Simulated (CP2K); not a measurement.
# O2F (SMILES [O]OF) at UKT2/x2c-SVPall (ngrids 4)

Aim: the vertical ionisation energy of O2F at UKT2/x2c-SVPall (ngrids 4), from 2 runs. 

The calculation is run with CP2K 2026.2.

3 further runs of the same task are left out: 2 that didn't finish, 1 set aside as unsound or not needed.

### 1 The system as given

The species is O2F (3 atoms), meant as a doublet with charge 0. As SMILES, `[O]OF`. Geometry: relaxed at GFN2-xTB.

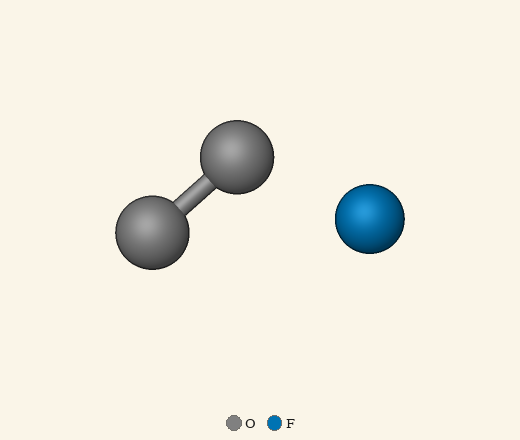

The structure, seen from a chosen angle (oxygen grey, fluorine blue).

### 2 Energy and one-electron properties at UKT2/x2c-SVPall (ngrids 4)

molecule.xyz reads:

```xyz
3

O      0.949760    -0.292600     0.491570
O      0.124690     0.486900     0.122000
F     -1.074440    -0.194290    -0.613560
```

job.inp reads:

```
&FORCE_EVAL
  METHOD Quickstep
  &DFT
    BASIS_SET_FILE_NAME ./x2c_svpall.basis
    POTENTIAL_FILE_NAME POTENTIAL
    MULTIPLICITY 2
    UKS T
    ! Quickstep
    &QS
      METHOD GAPW
      EPS_DEFAULT 1.0E-10
    &END QS
    &MGRID
      CUTOFF 280
      REL_CUTOFF 60
      NGRIDS 4
    &END MGRID
    ! isolated system
    &POISSON
      PERIODIC NONE
      POISSON_SOLVER ANALYTIC
    &END POISSON
    ! SCF settings
    &SCF
      SCF_GUESS ATOMIC
      EPS_SCF 1.0E-06
      MAX_SCF 30
      &OT
        MINIMIZER DIIS
        PRECONDITIONER FULL_ALL
      &END OT
      &OUTER_SCF
        EPS_SCF 1.0E-06
        MAX_SCF 8
      &END OUTER_SCF
    &END SCF
    ! exchange and correlation
    &XC
      &XC_FUNCTIONAL
        &GGA_XC_KT2
        &END GGA_XC_KT2
      &END XC_FUNCTIONAL
    &END XC
    &PRINT
      &MOMENTS
        PERIODIC F
        REFERENCE COM
        MAX_MOMENT 1
      &END MOMENTS
      &MO_CUBES
        NLUMO 1
        NHOMO -1
        WRITE_CUBE F
      &END MO_CUBES
      &LOWDIN ON
      &END LOWDIN
      &HIRSHFELD OFF
      &END HIRSHFELD
      &MO_MOLDEN ON
        NDIGITS 8
        NLUMO 1
      &END MO_MOLDEN
      &EEQ_CHARGES ON
      &END EEQ_CHARGES
      &OVERLAP_CONDITION ON
      &END OVERLAP_CONDITION
    &END PRINT
  &END DFT
  ! structure
  &SUBSYS
    ! box in angstrom
    &CELL
      ABC 10 8.8 9.1
      PERIODIC NONE
    &END CELL
    &TOPOLOGY
      COORD_FILE_NAME molecule.xyz
      COORD_FILE_FORMAT XYZ
      &CENTER_COORDINATES
      &END CENTER_COORDINATES
    &END TOPOLOGY
    &KIND O
      BASIS_SET x2c-SVPall
      POTENTIAL ALL
    &END KIND
    &KIND F
      BASIS_SET x2c-SVPall
      POTENTIAL ALL
    &END KIND
  &END SUBSYS
  &PRINT
    &FORCES ON
    &END FORCES
  &END PRINT
&END FORCE_EVAL
&GLOBAL
  PROJECT job
  RUN_TYPE ENERGY_FORCE
  PRINT_LEVEL MEDIUM
&END GLOBAL
```

The run is started by

```console
$ OMP_NUM_THREADS=1 cp2k.psmp job.inp > job.out
```

Log:

```text
CP2K| version string:                                       CP2K version 2026.2
 CP2K| Input file name                                                   job.inp

 GLOBAL| Basis set file name                                  ./x2c_svpall.basis
 GLOBAL| Potential file name                                           POTENTIAL
 GLOBAL| Coordinate file name                                       molecule.xyz
 GLOBAL| Method name                                                        CP2K
 GLOBAL| Project name                                                        job
 GLOBAL| Run type                                                   ENERGY_FORCE
 GLOBAL| FFT library                                                       FFTW3
 GLOBAL| Diagonalization library                                       ScaLAPACK
 GLOBAL| Global print level                                               MEDIUM
 GLOBAL| Total number of message passing processes                             1
 GLOBAL| Number of threads for this process                                    1
 GLOBAL| CPU model name                                                  UNKNOWN

 CELL| Volume [angstrom^3]:                                           800.800000
 CELL| Vector a [angstrom]:      10.000     0.000     0.000   |a| =    10.000000
 CELL| Vector b [angstrom]:       0.000     8.800     0.000   |b| =     8.800000
 CELL| Vector c [angstrom]:       0.000     0.000     9.100   |c| =     9.100000
 CELL| Angle (b,c), alpha [degree]:                                    90.000000
 CELL| Angle (a,c), beta  [degree]:                                    90.000000
 CELL| Angle (a,b), gamma [degree]:                                    90.000000
 CELL| Numerically orthorhombic:                                             YES
 CELL| Periodicity                                                          NONE

 GENERATE|  Preliminary Number of Bonds generated:                             0
 GENERATE|  Achieved consistency in connectivity generation.

 DFT| Spin unrestricted (spin-polarized) Kohn-Sham calculation               UKS
 DFT| Multiplicity                                                             2
 DFT| Number of spin states                                                    2
 DFT| Charge                                                                   0
 DFT| Self-interaction correction (SIC)                                       NO
 DFT| Cutoffs: density                                              1.000000E-10
 DFT|          gradient                                             1.000000E-10
 DFT|          tau                                                  1.000000E-10
 DFT|          cutoff_smoothing_range                               0.000000E+00
 DFT| XC density smoothing                                                  NONE
 DFT| XC derivatives                                                          PW

 FUNCTIONAL| GGA_XC_KT2:
 FUNCTIONAL| {scale=1.000, spin-polarized}

 QS| Method:                                                                GAPW
 QS| Density plane wave grid type                        NON-SPHERICAL FULLSPACE
 QS| Number of grid levels:                                                    4
 QS| Density cutoff [a.u.]:                                                140.0
 QS| Multi grid cutoff [a.u.]: 1) grid level                               140.0
 QS|                           2) grid level                                46.7
 QS|                           3) grid level                                15.6
 QS|                           4) grid level                                 5.2
 QS| Grid level progression factor:                                          3.0
 QS| Relative density cutoff [a.u.]:                                        30.0
 QS| Interaction thresholds: eps_pgf_orb:                                1.0E-05
 QS|                         eps_filter_matrix:                          0.0E+00
 QS|                         eps_core_charge:                            1.0E-12
 QS|                         eps_rho_gspace:                             1.0E-10
 QS|                         eps_rho_rspace:                             1.0E-10
 QS|                         eps_gvg_rspace:                             1.0E-05
 QS|                         eps_ppl:                                    1.0E-02
 QS|                         eps_ppnl:                                   1.0E-07
 QS| GAPW|      One center basis from orbital basis primitives
 QS| GAPW|                   eps_fit:                                    1.0E-04
 QS| GAPW|                   eps_iso:                                    1.0E-12
 QS| GAPW|                   eps_svd:                                    1.0E-08
 QS| GAPW|                   eps_cpc:                                    1.0E-10
 QS| GAPW|   atom-r-grid: quadrature:                                     GC_LOG
 QS| GAPW|      atom-s-grid:  max l :                                          4
 QS| GAPW|      max_l_rho0 :                                                   2

 ATOMIC KIND INFORMATION

  1. Atomic kind: O                                     Number of atoms:       2

     Orbital Basis Set                                                x2c-SVPall

       Number of orbital shell sets:                                           3
       Number of orbital shells:                                               6
       Number of primitive Cartesian functions:                               12
[... 164 lines left out ...]
  Step     Update method      Time    Convergence         Total energy    Change
[... 18 lines left out ...]
  Core Hamiltonian energy:                                    -17.21451442883323
  Hartree energy:                                              38.24987312991280
  Exchange-correlation energy:                                -10.81184817980579
[... 4 lines left out ...]
  Total energy:                                              -253.19174653769312
[... 1 line left out ...]
  outer SCF iter =    1 RMS gradient =   0.16E-02 energy =       -253.1917465377
[... 12 lines left out ...]
  Step     Update method      Time    Convergence         Total energy    Change
[... 7 lines left out ...]
  *** SCF run converged in    22 steps ***
[... 10 lines left out ...]
  Core Hamiltonian energy:                                    -17.35607876261277
  Hartree energy:                                              38.30669374898964
  Exchange-correlation energy:                                -10.80942355842982
[... 1 line left out ...]
  GAPW| Exc from hard and soft atomic rho1:                   -20.13042646069239
  GAPW| local Eh = 1 center integrals:                          7.10931041428828

  Total energy:                                              -253.26355475563878

  outer SCF iter =    2 RMS gradient =   0.81E-06 energy =       -253.2635547556
  outer SCF loop converged in   2 iterations or   52 steps

  Using OT eigensolver for additional unoccupied orbitals spin            1
  Lowest Eigenvalues of the unoccupied subspace spin            1
 -----------------------------------------------------
 OT| Eigensolver reached convergence in 111 iterations
      -0.16479887

  Using OT eigensolver for additional unoccupied orbitals spin            2
  Lowest Eigenvalues of the unoccupied subspace spin            2
 -----------------------------------------------------
 OT| Eigensolver reached convergence in 115 iterations
      -0.18553542

 MO_MOLDEN| Writing      1 unoccupied orbitals to molden file

  Integrated spin density:                                          0.9999960316
  Integrated absolute spin density:                                 1.1999748808
  Ideal and single determinant S**2 :                    0.750000       0.768081

 !-----------------------------------------------------------------------------!
                     Mulliken Population Analysis

 #  Atom  Element  Kind  Atomic population (alpha,beta) Net charge  Spin moment
       1     O        1         4.297023     3.674253     0.028725     0.622770
       2     O        1         4.137446     3.697734     0.164820     0.439713
       3     F        2         4.565531     4.628014    -0.193545    -0.062482
 # Total charge and spin       13.000000    12.000000     0.000000     1.000000

 !-----------------------------------------------------------------------------!
 EEQ| Molecular solver time[s]                                             0.000

 EEQ Charges (Parametrization 2019 (Molecules))

 #     Atom  Element     Kind            Atomic Charge
          1      O          1                  -0.0701
          2      O          1                   0.0839
          3      F          2                  -0.0138

 LOWDIN POPULATION ANALYSIS

 #  Atom  Element  Kind  Atomic population (alpha,beta) Net charge  Spin moment
       1     O        1         4.305261     3.692219     0.002520     0.613042
       2     O        1         4.126829     3.680694     0.192477     0.446135
       3     F        2         4.567910     4.627087    -0.194998    -0.059177
 # Total charge and spin       13.000000    12.000000     0.000000     1.000000

 ELECTRIC/MAGNETIC MOMENTS
  Reference Point [Bohr]              9.44704012      8.10962267      8.64533905
  Charges
    Electronic=    -25.00000000    Core=    25.00000000    Total=     0.00000000
  Dipoles are based on the traditional operator.
  Dipole moment [Debye]
    X=  0.9945222E+00 Y=  0.4470307E+00 Z=  0.5972862E+00  Total=      1.2432464

  Eigenvalues of the occupied subspace spin            1
 ---------------------------------------------
     -24.71988550    -19.42090275    -19.34370316     -1.28241251
      -1.05594338     -0.78247264     -0.55733604     -0.55446087
      -0.53399798     -0.34775597     -0.33221024     -0.33059523
      -0.27477491
 Fermi Energy [eV] :   -7.477006

  Eigenvalues of the occupied subspace spin            2
 ---------------------------------------------
     -24.72115864    -19.41302998    -19.33363139     -1.25211580
      -1.05750114     -0.74196455     -0.54011062     -0.51008039
      -0.48087700     -0.33191395     -0.33046146     -0.32121454
 Fermi Energy [eV] :   -8.740692

  Using OT eigensolver for additional unoccupied orbitals spin            1
  Lowest Eigenvalues of the unoccupied subspace spin            1
 -----------------------------------------------------
 OT| Eigensolver reached convergence in 111 iterations
      -0.16479887

  Using OT eigensolver for additional unoccupied orbitals spin            2
  Lowest Eigenvalues of the unoccupied subspace spin            2
 -----------------------------------------------------
 OT| Eigensolver reached convergence in 115 iterations
      -0.18553542

 HOMO - LUMO gap [eV] :    2.992600
 HOMO - LUMO gap [eV] :    3.692016

 ENERGY| Total FORCE_EVAL ( QS ) energy [hartree]           -253.263554755821701

 FORCES| Atomic forces [hartree/bohr]
 FORCES|   Atom     x               y               z               |f|
 FORCES|      1  1.46903966E-02 -1.28855757E-02  6.10839101E-03   2.04733548E-02
 FORCES|      2 -5.61004325E-03  1.75500295E-02 -1.42094547E-03   1.84795889E-02
 FORCES|      3 -9.15279876E-03 -4.64108046E-03 -5.57054652E-03   1.16766580E-02
 FORCES| Sum    -7.24453641E-05  2.33733160E-05 -8.83100975E-04
 FORCES| Total atomic force                                       8.86375752E-04

 MEMORY| Estimated peak process memory [MiB]                                 570

 -------------------------------------------------------------------------------
 ----                             MULTIGRID INFO                            ----
 -------------------------------------------------------------------------------
 count for grid        1:          13548          cutoff [a.u.]          140.00
 count for grid        2:           1209          cutoff [a.u.]           46.67
 count for grid        3:             79          cutoff [a.u.]           15.56
 count for grid        4:              0          cutoff [a.u.]            5.19
 total gridlevel count  :          14836

 -------------------------------------------------------------------------------
 -                                                                             -
 -                                T I M I N G                                  -
 -                                                                             -
 -------------------------------------------------------------------------------
 SUBROUTINE                       CALLS  ASD         SELF TIME        TOTAL TIME
                                MAXIMUM       AVERAGE  MAXIMUM  AVERAGE  MAXIMUM
 CP2K                                 1  1.0    0.011    0.011   54.621   54.621
 qs_forces                            1  2.0    0.000    0.000   54.421   54.421
 qs_energies                          1  3.0    0.000    0.000   53.563   53.563
 scf_env_do_scf                       1  4.0    0.000    0.000   51.526   51.526
 scf_env_do_scf_inner_loop           52  5.0    0.004    0.004   49.733   49.733
 rebuild_ks_matrix                   53  6.9    0.000    0.000   44.796   44.796
 qs_ks_build_kohn_sham_matrix        53  7.9    0.007    0.007   44.796   44.796
 qs_ks_update_qs_env                 54  6.0    0.000    0.000   43.944   43.944
 qs_vxc_create                       53  8.9    0.001    0.001   34.239   34.239
 xc_vxc_pw_create                    53  9.9    0.469    0.469   34.238   34.238
 fft_wrap_pw1pw2                   1802 11.3    0.027    0.027   29.939   29.939
 fft_wrap_pw1pw2_140               1166 12.8    0.173    0.173   29.010   29.010
 xc_rho_set_and_dset_create          53 10.9    0.447    0.447   20.874   20.874
 fft3d_s                           1803 13.3   19.401   19.401   19.414   19.414
 xc_pw_derive                       636 11.9    0.005    0.005   17.351   17.351
 -------------------------------------------------------------------------------

 -------------------------------------------------------------------------------
```

Run time: 55 s. Hardware: 1 thread of Arm Neoverse V1, shared host; peak memory 0.56 GiB.

Atomic charges (e):

```csv
atom,Mulliken,Löwdin
O1,+0.029,+0.003
O2,+0.165,+0.192
F3,-0.194,-0.195
```

(Continued in part 2 of 2.)
